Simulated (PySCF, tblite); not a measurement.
# C3H7NO: protonation, NMR shifts, electronic excitations, part 2 of 4

tblite 0.8.0 and PySCF 2.14.0. Atoms count from 0. The steps go on from the part before.

## (9) Geometry optimisation at PBE0-D3(BJ)/def2-SVP

This step treats C3H8NO+, `C[N+](C)=CO`.

Job settings and geometry (Å):

```
{"job": {"xc": "PBE0", "basis": "def2-SVP", "d3": "d3bj", "grid": 1, "kind": "geom"}, "charge": 1, "multiplicity": 1}
C      1.301751     0.157392     0.167719
N     -0.118647     0.128737    -0.075947
C     -0.779184    -1.119176     0.228292
C     -0.758197     1.146899    -0.534095
O     -2.040293     1.096628    -0.746203
H      1.728287     1.126500    -0.079535
H      1.498983    -0.060974     1.218155
H      1.792929    -0.610796    -0.431161
H     -1.842325    -1.052664     0.011563
H     -0.338268    -1.920325    -0.365023
H     -0.638907    -1.359094     1.282397
H     -0.199361     2.057401    -0.741399
H     -2.437230     1.911139    -1.092796
```

The program printed:

```text
step   0  E = -248.40080612  max force = 0.012230
step   1  E = -248.40199469  max force = 0.003211
step   2  E = -248.40199727  max force = 0.001916
step   3  E = -248.40203353  max force = 0.000928
step   4  E = -248.40203615  max force = 0.000287
optimisation converged
```

Run time: 11 s. Hardware: 1 thread of AMD EPYC 9R45, shared host.

Along the way:

| step | energy from step 0 (eV) | largest force component (eV/Å) |
| --- | --- | --- |
| 0 | 0.0000 | 0.6289 |
| 1 | -0.0323 | 0.1651 |
| 2 | -0.0324 | 0.0985 |
| 3 | -0.0334 | 0.0477 |
| 4 | -0.0335 | 0.0148 |

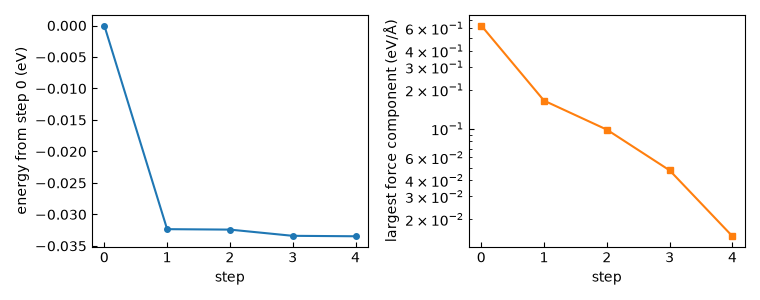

Energy and largest force along the relaxation.

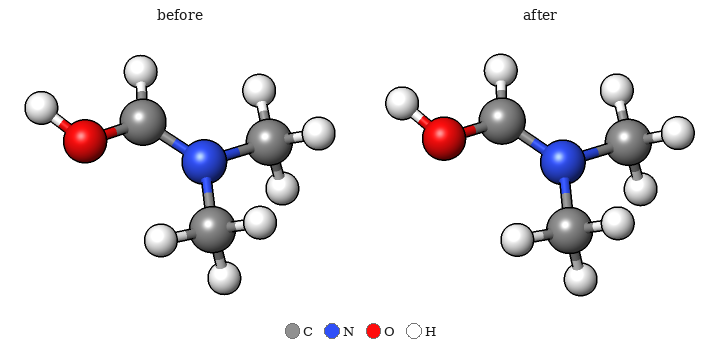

Before and after, at one scale.

Close pairs (by a distance rule), those that changed most:

| bond | before (Å) | after (Å) | change (Å) |
| --- | --- | --- | --- |
| C0–N1 | 1.441 | 1.460 | +0.018 |
| N1–C2 | 1.444 | 1.461 | +0.016 |
| C0–H5 | 1.087 | 1.097 | +0.009 |
| C3–H11 | 1.088 | 1.098 | +0.009 |
| C2–H9 | 1.090 | 1.099 | +0.009 |
| C2–H10 | 1.090 | 1.099 | +0.009 |
| C0–H7 | 1.091 | 1.099 | +0.008 |
| C0–H6 | 1.091 | 1.099 | +0.008 |

The end geometry stands in the next job.

```
                         at the end point                value
  point group (found at 0.08 Å tolerance)                   Cs
rotational constants (GHz, main isotopes)  8.868, 4.059, 2.887
```

## (10) Harmonic vibrations (C₃H₈NO+, C[N+](C)=CO): PBE0-D3(BJ)/def2-SVP

Job settings and geometry (Å):

```
{"job": {"xc": "PBE0", "basis": "def2-SVP", "d3": "d3bj", "grid": 2, "kind": "hessian"}, "charge": 1, "multiplicity": 1}
C      1.313395     0.142985     0.165729
N     -0.126613     0.112551    -0.070790
C     -0.818697    -1.138229     0.228811
C     -0.742969     1.152494    -0.526362
O     -2.018232     1.129013    -0.737008
H      1.723653     1.126386    -0.093407
H      1.509666    -0.067162     1.226468
H      1.796812    -0.628491    -0.449929
H     -1.887181    -1.044694     0.011860
H     -0.381864    -1.939584    -0.383878
H     -0.672685    -1.377905     1.291605
H     -0.162601     2.060944    -0.732282
H     -2.361763     1.968985    -1.078773
```

The program printed:

```text
coarse grid: 10368 points
cycle   1  E = -248.3022723069  dE =  8.835e-01  |g| = 5.571e-01  |ddm| = 3.437e+00
cycle   2  E = -248.2002658016  dE =  1.020e-01  |g| = 9.236e-01  |ddm| = 1.100e+00
cycle   3  E = -248.3626045253  dE = -1.623e-01  |g| = 1.166e-01  |ddm| = 7.247e-01
cycle   4  E = -248.3648568874  dE = -2.252e-03  |g| = 6.394e-02  |ddm| = 1.429e-01
cycle   5  E = -248.3657621129  dE = -9.052e-04  |g| = 1.126e-02  |ddm| = 5.114e-02
cycle   6  E = -248.3657844710  dE = -2.236e-05  |g| = 4.095e-03  |ddm| = 1.020e-02
cycle   7  E = -248.3657879276  dE = -3.457e-06  |g| = 2.947e-04  |ddm| = 3.190e-03
final grid: 98800 points
cycle   8  E = -248.4020294979  dE = -2.134e-05  |g| = 7.753e-03  |ddm| = 1.966e-02
cycle   9  E = -248.4020135779  dE =  1.592e-05  |g| = 1.166e-02  |ddm| = 1.515e-02
cycle  10  E = -248.4020427440  dE = -2.917e-05  |g| = 2.036e-03  |ddm| = 9.783e-03
cycle  11  E = -248.4020436177  dE = -8.737e-07  |g| = 2.036e-04  |ddm| = 1.531e-03
cycle  12  E = -248.4020436235  dE = -5.827e-09  |g| = 9.937e-05  |ddm| = 2.039e-04
cycle  13  E = -248.4020436255  dE = -2.021e-09  |g| = 1.895e-05  |ddm| = 8.229e-05
cycle  14  E = -248.4020436256  dE = -7.441e-11  |g| = 5.627e-06  |ddm| = 1.884e-05
converged SCF energy = -248.4020436256

mode    cm-1
  1      98.3
  2     167.1
  3     283.3
  4     324.3
  5     406.5
  6     410.3
  7     560.3
  8     639.9
  9     861.2
 10    1006.1
 11    1065.0
 12    1107.3
 13    1122.0
 14    1167.5
 15    1199.0
 16    1310.3
 17    1369.9
 18    1425.3
 19    1443.3
 20    1443.7
 21    1451.9
 22    1462.4
 23    1467.3
 24    1514.8
 25    1830.9
 26    3082.5
 27    3086.9
 28    3187.7
 29    3190.3
 30    3207.3
 31    3213.7
 32    3239.1
 33    3823.0
ZPE 306.054  H(298)-E 324.846  G(298)-E 229.688 kJ/mol  S 319.16 J/(mol K)
```

Run time: 1.7 min. Hardware: 1 thread of AMD EPYC 9R45, shared host; peak memory 1.6 GiB.

Zero-point energy 306.05 kJ/mol (xTB gave 291.51).

## (11) Single point (C3H8NO+, C[N+](C)=CO): wB97X-D3(BJ)/def2-TZVP

Geometry: PBE0-D3(BJ)/def2-SVP.

The job, as its differences from that of step 10:

```diff
@@ -1,2 +1,2 @@
-{"job": {"xc": "PBE0", "basis": "def2-SVP", "d3": "d3bj", "grid": 2, "kind": "hessian"}, "charge": 1, "multiplicity": 1}
+{"job": {"kind": "sp", "xc": "wB97X", "basis": "def2-TZVP", "d3": "d3bj", "grid": 2}, "charge": 1, "multiplicity": 1}
 C      1.313395     0.142985     0.165729
```

The program printed:

```text
coarse grid: 10368 points
cycle   1  E = -248.9772167660  dE =  1.132e+00  |g| = 6.209e-01  |ddm| = 2.396e+00
cycle   2  E = -248.9926269009  dE = -1.541e-02  |g| = 6.423e-01  |ddm| = 6.713e-01
cycle   3  E = -249.0633968387  dE = -7.077e-02  |g| = 8.623e-02  |ddm| = 3.105e-01
cycle   4  E = -249.0645861518  dE = -1.189e-03  |g| = 3.169e-02  |ddm| = 6.698e-02
cycle   5  E = -249.0647870094  dE = -2.009e-04  |g| = 9.968e-03  |ddm| = 2.723e-02
cycle   6  E = -249.0648059205  dE = -1.891e-05  |g| = 2.536e-03  |ddm| = 7.123e-03
cycle   7  E = -249.0648075528  dE = -1.632e-06  |g| = 7.175e-04  |ddm| = 2.739e-03
final grid: 98800 points
cycle   8  E = -249.0525235748  dE = -4.548e-05  |g| = 3.508e-03  |ddm| = 2.636e-02
cycle   9  E = -249.0525244687  dE = -8.940e-07  |g| = 2.847e-03  |ddm| = 3.192e-03
cycle  10  E = -249.0525258188  dE = -1.350e-06  |g| = 5.201e-04  |ddm| = 1.466e-03
cycle  11  E = -249.0525258594  dE = -4.063e-08  |g| = 2.201e-04  |ddm| = 3.429e-04
cycle  12  E = -249.0525258690  dE = -9.577e-09  |g| = 4.305e-05  |ddm| = 1.285e-04
converged SCF energy = -249.0525258690
```

Run time: 6.6 s. Hardware: 1 thread of AMD EPYC 9R45, shared host; peak memory 0.7 GiB.

## (12) Single point (C3H7NO): wB97X-D3(BJ)/def2-TZVP in dimethylsulfoxide

Geometry: PBE0-D3(BJ)/def2-SVP.

Job settings and geometry (Å):

```
{"job": {"kind": "sp", "xc": "wB97X", "basis": "def2-TZVP", "d3": "d3bj", "grid": 2, "solvent": "dimethylsulfoxide"}, "charge": 0, "multiplicity": 1}
C      1.343355     0.128060     0.192648
N     -0.070336     0.127153    -0.056131
C     -0.809815    -1.078438     0.210672
C     -0.714736     1.223959    -0.539335
O     -1.898056     1.298780    -0.776678
H      1.762603     1.113531    -0.057450
H      1.566950    -0.081523     1.253471
H      1.862067    -0.631556    -0.418463
H     -1.861843    -0.891589    -0.040446
H     -0.433509    -1.917889    -0.398944
H     -0.734238    -1.363352     1.274103
H     -0.010611     2.077160    -0.698535
```

The program printed:

```text
final grid: 93432 points
cycle   1  E = -248.7120905895  dE = -1.674e-03  |g| = 4.470e-02  |ddm| = 1.523e-01
cycle   2  E = -248.7121002720  dE = -9.682e-06  |g| = 5.227e-02  |ddm| = 7.079e-02
cycle   3  E = -248.7125682408  dE = -4.680e-04  |g| = 6.010e-03  |ddm| = 2.839e-02
cycle   4  E = -248.7125900018  dE = -2.176e-05  |g| = 2.208e-03  |ddm| = 1.943e-02
cycle   5  E = -248.7125920641  dE = -2.062e-06  |g| = 8.073e-04  |ddm| = 4.935e-03
cycle   6  E = -248.7125923370  dE = -2.729e-07  |g| = 2.490e-04  |ddm| = 1.714e-03
cycle   7  E = -248.7125923747  dE = -3.765e-08  |g| = 1.177e-04  |ddm| = 6.842e-04
cycle   8  E = -248.7125923804  dE = -5.664e-09  |g| = 1.735e-05  |ddm| = 2.687e-04
converged SCF energy = -248.7125923804
```

It took 6.1 s on 1 thread of AMD EPYC 9R45, shared host; peak memory 0.77 GiB.

## (13) Single point (C3H8NO+, C[N+](C)=CO): wB97X-D3(BJ)/def2-TZVP in dimethylsulfoxide

Geometry: PBE0-D3(BJ)/def2-SVP.

Job settings and geometry (Å):

```
{"job": {"kind": "sp", "xc": "wB97X", "basis": "def2-TZVP", "d3": "d3bj", "grid": 2, "solvent": "dimethylsulfoxide"}, "charge": 1, "multiplicity": 1}
C      1.313395     0.142985     0.165729
N     -0.126613     0.112551    -0.070790
C     -0.818697    -1.138229     0.228811
C     -0.742969     1.152494    -0.526362
O     -2.018232     1.129013    -0.737008
H      1.723653     1.126386    -0.093407
H      1.509666    -0.067162     1.226468
H      1.796812    -0.628491    -0.449929
H     -1.887181    -1.044694     0.011860
H     -0.381864    -1.939584    -0.383878
H     -0.672685    -1.377905     1.291605
H     -0.162601     2.060944    -0.732282
H     -2.361763     1.968985    -1.078773
```

The program printed:

```text
final grid: 98800 points
cycle   1  E = -249.1483261583  dE = -1.015e-03  |g| = 1.778e-02  |ddm| = 1.189e-01
cycle   2  E = -249.1484012027  dE = -7.504e-05  |g| = 1.483e-02  |ddm| = 3.021e-02
cycle   3  E = -249.1484396179  dE = -3.842e-05  |g| = 3.333e-03  |ddm| = 8.336e-03
cycle   4  E = -249.1484446183  dE = -5.000e-06  |g| = 1.385e-03  |ddm| = 6.251e-03
cycle   5  E = -249.1484452706  dE = -6.523e-07  |g| = 4.372e-04  |ddm| = 1.940e-03
cycle   6  E = -249.1484453492  dE = -7.859e-08  |g| = 2.146e-04  |ddm| = 5.231e-04
cycle   7  E = -249.1484453650  dE = -1.579e-08  |g| = 6.277e-05  |ddm| = 2.517e-04
cycle   8  E = -249.1484453669  dE = -1.908e-09  |g| = 1.501e-05  |ddm| = 1.074e-04
converged SCF energy = -249.1484453669
```

Wall time 6.8 s (1 thread of AMD EPYC 9R45, shared host); peak memory 0.8 GiB.

## (14) Geometry optimisation with GFN2-xTB

This step treats C3H8NO+, `C[NH+](C)C=O`.

Job settings and geometry (Å):

```
{"job": {"kind": "relax", "xc": "GFN2-xTB", "basis": "xTB"}, "charge": 1, "multiplicity": 1}
C      1.359600     0.121900     0.187400
N     -0.081100     0.135800    -0.079100
C     -0.792400    -1.086100     0.213900
C     -0.717200     1.238600    -0.559900
O     -1.901300     1.294900    -0.765300
H      1.751600     1.111800    -0.066200
H      1.567400    -0.075700     1.242500
H      1.873500    -0.622500    -0.413400
H     -1.852800    -0.898400    -0.041700
H     -0.442900    -1.920600    -0.393600
H     -0.741200    -1.367300     1.267200
H     -0.019100     2.070400    -0.698700
H     -0.421000     0.485000     0.877000
```

The program printed:

```text
step      E/eV     max force
  0    -461.69692    5.118
  1    -462.07228    4.636
  2    -462.20073    3.233
  3    -462.35493    1.409
  4    -462.48582    1.073
  5    -462.58689    1.451
  6    -462.66828    1.121
  7    -462.75235    0.911
  8    -462.81668    0.791
  9    -462.86074    0.731
 10    -462.89672    0.547
 11    -462.93682    0.517
 12    -462.96784    0.574
 13    -462.98616    0.415
 14    -462.99793    0.231
 15    -463.00609    0.262
 16    -463.01190    0.292
 17    -463.01519    0.206
 18    -463.01705    0.107
 19    -463.01860    0.117
 20    -463.02049    0.200
 21    -463.02278    0.250
 22    -463.02534    0.225
 23    -463.02862    0.210
 24    -463.03367    0.243
 25    -463.04160    0.369
 26    -463.05283    0.526
 27    -463.06600    0.579
 28    -463.07742    0.443
 29    -463.08472    0.237
 30    -463.08824    0.302
 31    -463.09058    0.206
 32    -463.09334    0.148
 33    -463.09496    0.089
 34    -463.09605    0.059
 35    -463.09662    0.059
 36    -463.09712    0.088
 37    -463.09737    0.030
 38    -463.09749    0.028
 39    -463.09763    0.036
 40    -463.09790    0.057
 41    -463.09828    0.064
 42    -463.09868    0.042
 43    -463.09897    0.040
 44    -463.09917    0.033
 45    -463.09934    0.042
 46    -463.09949    0.040
 47    -463.09961    0.031
 48    -463.09973    0.027
 49    -463.09988    0.030
 50    -463.10008    0.033
 51    -463.10031    0.035
 52    -463.10056    0.041
 53    -463.10088    0.051
 54    -463.10137    0.074
 55    -463.10208    0.102
 56    -463.10299    0.103
 57    -463.10399    0.120
 58    -463.10484    0.098
 59    -463.10104    0.816
 60    -463.10581    0.064
 61    -463.10624    0.049
 62    -463.10672    0.277
 63    -463.10708    0.024
 64    -463.10716    0.036
 65    -463.10730    0.081
 66    -463.10740    0.062
 67    -463.10756    0.014
 68    -463.10758    0.016
 69    -463.10760    0.013
 70    -463.10762    0.014
 71    -463.10766    0.024
 72    -463.10768    0.022
 73    -463.10770    0.014
 74    -463.10772    0.011
 75    -463.10773    0.009
```

Step by step: (not every step is listed)

```
step  energy from step 0 (eV)  largest force (eV/Å)
   0                   0.0000                5.1184
   1                  -0.3754                4.6363
   2                  -0.5038                3.2328
   3                  -0.6580                1.4085
   4                  -0.7889                1.0734
   5                  -0.8900                1.4510
   6                  -0.9714                1.1207
   7                  -1.0554                0.9107
   8                  -1.1198                0.7914
  14                  -1.3010                0.2307
  20                  -1.3236                0.1996
  26                  -1.3559                0.5257
  32                  -1.3964                0.1477
  38                  -1.4006                0.0284
  44                  -1.4023                0.0332
  50                  -1.4032                0.0332
  56                  -1.4061                0.1028
  62                  -1.4098                0.2768
  68                  -1.4107                0.0164
  70                  -1.4107                0.0140
  71                  -1.4107                0.0242
  72                  -1.4108                0.0216
  73                  -1.4108                0.0142
  74                  -1.4108                0.0114
  75                  -1.4108                0.0088
```

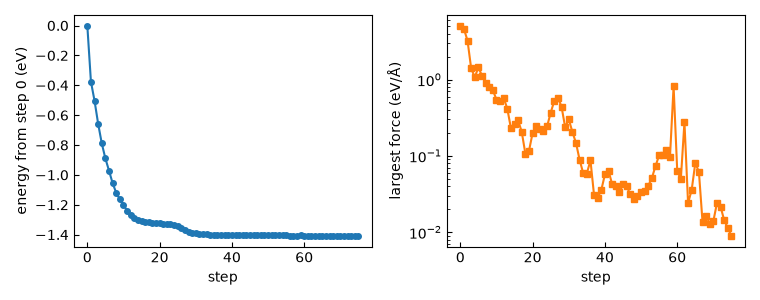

Energy and force, step by step.

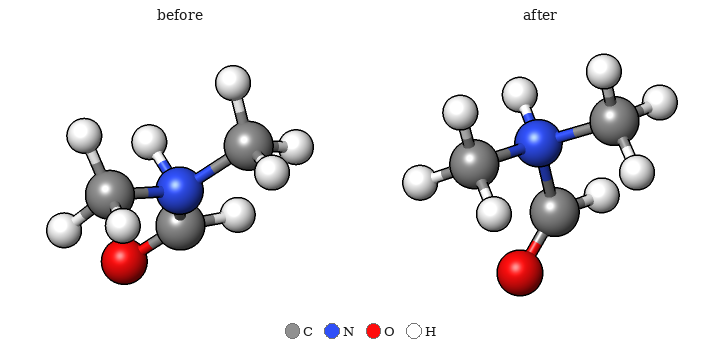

The geometry before (left) and after (right).

Distances of close pairs at the start and the end, largest changes first:

| bond | before (Å) | after (Å) | change (Å) |
| --- | --- | --- | --- |
| N1–C3 | 1.361 | 1.522 | +0.161 |
| N1–H12 | 1.073 | 1.029 | -0.044 |
| C3–O4 | 1.203 | 1.167 | -0.036 |
| N1–C2 | 1.444 | 1.476 | +0.032 |
| C2–H8 | 1.107 | 1.089 | -0.018 |
| C0–N1 | 1.465 | 1.479 | +0.014 |
| C0–H5 | 1.094 | 1.089 | -0.006 |
| C0–H6 | 1.093 | 1.089 | -0.005 |

The end geometry stands in the next job.

## (15) Vibrational analysis with GFN2-xTB

Job settings and geometry (Å):

```
{"job": {"kind": "ir", "xc": "GFN2-xTB", "basis": "xTB"}, "charge": 1, "multiplicity": 1}
C      1.308064     0.132009     0.220950
N     -0.157884     0.278124     0.354658
C     -0.851229    -1.025183     0.349514
C     -0.671102     1.182730    -0.756145
O     -1.485649     0.809178    -1.504415
H      1.802377     1.100140     0.284754
H      1.691648    -0.508830     1.013239
H      1.541389    -0.325450    -0.739619
H     -1.928452    -0.877072     0.405437
H     -0.624684    -1.557703    -0.572926
H     -0.527269    -1.623371     1.197810
H     -0.160945     2.152261    -0.730801
H     -0.353006     0.751108     1.247369
```

The program printed:

```text
mode    cm-1     km/mol
  1      67.5      9.13
  2     176.3      0.11
  3     220.6      1.24
  4     278.8      6.44
  5     343.2      2.31
  6     403.7      1.72
  7     628.1      3.90
  8     743.6    130.15
  9     899.5     56.37
 10     930.7      2.98
 11     996.0     25.18
 12    1025.1      0.32
 13    1090.7     34.61
 14    1123.5      7.07
 15    1181.7      6.37
 16    1225.8     38.66
 17    1250.7     31.92
 18    1289.9     11.96
 19    1405.0     33.29
 20    1417.0     14.31
 21    1434.5     12.64
 22    1437.9      7.14
 23    1449.7     54.76
 24    1455.0     38.12
 25    1885.6    268.99
 26    2907.4      7.86
 27    3049.5      0.90
 28    3052.5      0.25
 29    3054.9      0.72
 30    3057.9      0.98
 31    3062.5      0.63
 32    3067.6      0.37
 33    3174.8     48.64
ZPE 291.811  H(298)-E 311.206  G(298)-E 214.848 kJ/mol  S 323.18 J/(mol K)
```

Which atoms move in the most intense modes:

```
cm⁻¹  km/mol                                atoms
 744   130.2            C3 62 %, N1 10 %, C2 10 %
 900    56.4  H11 26 %, C3 17 %, C0 15 %, N1 14 %
1091    34.6                             H12 42 %
1226    38.7                    H12 40 %, N1 18 %
1450    54.8            H5 26 %, H6 24 %, H8 18 %
1455    38.1            H7 32 %, H6 24 %, H9 16 %
1886   269.0                     C3 53 %, O4 44 %
3175    48.6                             H12 93 %
```

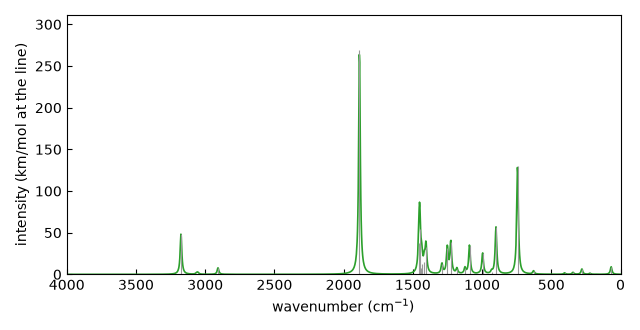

The infrared spectrum from these modes, unscaled. Lines are broadened to a width of 14 cm⁻¹ (Lorentzian).

## (16) Geometry optimisation at PBE0-D3(BJ)/def2-SVP

This step treats C₃H₈NO+, `C[NH+](C)C=O`.

The job, as its differences from that of step 15:

```diff
@@ -1,2 +1,2 @@
-{"job": {"kind": "ir", "xc": "GFN2-xTB", "basis": "xTB"}, "charge": 1, "multiplicity": 1}
+{"job": {"xc": "PBE0", "basis": "def2-SVP", "d3": "d3bj", "grid": 1, "kind": "geom"}, "charge": 1, "multiplicity": 1}
 C      1.308064     0.132009     0.220950
```

The program printed:

```text
step   0  E = -248.36843255  max force = 0.008851
step   1  E = -248.36963398  max force = 0.002828
step   2  E = -248.36965467  max force = 0.000370
step   3  E = -248.36964885  max force = 0.001051
step   4  E = -248.36964073  max force = 0.000468
step   5  E = -248.36963428  max force = 0.000081
step   6  E = -248.36963744  max force = 0.000042
step   7  E = -248.36964006  max force = 0.000044
optimisation converged
```

Wall time 19 s (1 thread of AMD EPYC 9R45, shared host).

Along the way:

```
step  energy from step 0 (eV)  largest force component (eV/Å)
   0                   0.0000                          0.4551
   1                  -0.0327                          0.1454
   2                  -0.0333                          0.0190
   3                  -0.0331                          0.0540
   4                  -0.0329                          0.0241
   5                  -0.0327                          0.0042
   6                  -0.0328                          0.0022
   7                  -0.0329                          0.0023
```

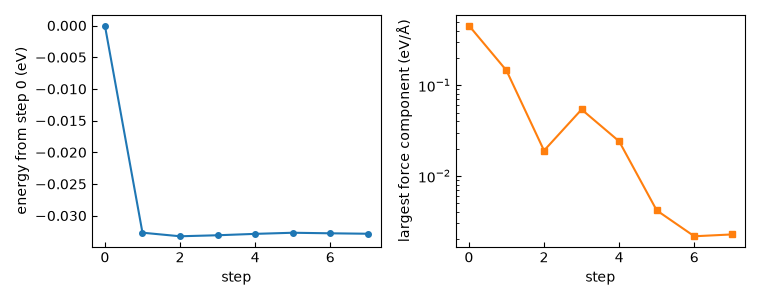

Energy and largest force along the relaxation.

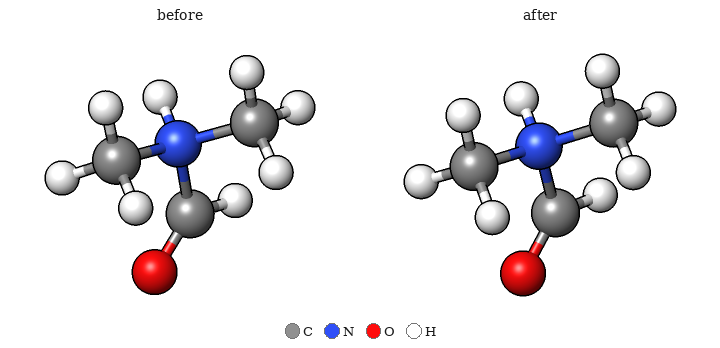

The geometry before (left) and after (right).

Distances of close pairs at the start and the end, largest changes first:

| bond | before (Å) | after (Å) | change (Å) |
| --- | --- | --- | --- |
| C0–N1 | 1.479 | 1.495 | +0.016 |
| C3–H11 | 1.096 | 1.110 | +0.014 |
| N1–C2 | 1.476 | 1.488 | +0.012 |
| C0–H5 | 1.089 | 1.098 | +0.009 |
| C2–H10 | 1.087 | 1.096 | +0.009 |
| C0–H7 | 1.089 | 1.097 | +0.008 |
| C0–H6 | 1.089 | 1.097 | +0.008 |
| C2–H8 | 1.089 | 1.096 | +0.007 |

The end geometry stands in the next job.

```csv
at the end point,value
point group (found at 0.08 Å tolerance),C1
"rotational constants (GHz, main isotopes)","7.718, 4.297, 3.140"
```

[end of part 2 of 4]
